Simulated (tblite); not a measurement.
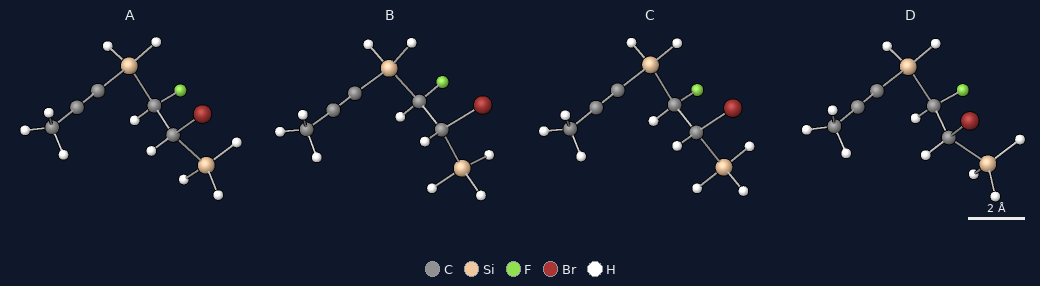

4 geometries from one relaxation of C$_{5}$H$_{10}$BrFSi$_{2}$, in shuffled order. Style: ball-and-stick. Shown at a tilt.

Computed with GFN2-xTB geometry optimisation, gas phase in tblite. 

Question: Put them in the order of the run, from the start to the converged end.

Answer: B, C, A, D. They are steps 0, 60, 86, 130, at +0.335 eV, +0.036 eV, +0.018 eV relative to the last. Over 130 geometry steps the energy falls by 0.335 eV. The largest move after the best rigid fit is that of the Br atom, 1.47 Å. Largest moves by element: Br 1.47 Å, H 1.16 Å, C 0.55 Å, F 0.29 Å, Si 0.26 Å. Near-neighbour distances that change, for instance: Br–Si 3.720 → 3.366 Å, C–Si 1.869 → 1.933 Å, C–Si 1.856 → 1.918 Å, C–Si 1.880 → 1.840 Å. Among the angles between lasting bonds that change: C–Si–C 111.7° → 104.7°, H–Si–H 106.3° → 112.7°, C–Si–H 111.5° → 105.9°. Among other motions, groups turn about C–C by about 30°.

Timing: the GFN2-xTB geometry optimisation behind this (19 atoms in its input) needed 1.4 s on one thread of Arm Neoverse V1, with a peak memory of 0.18 GiB. The host was shared, so the time is rough.
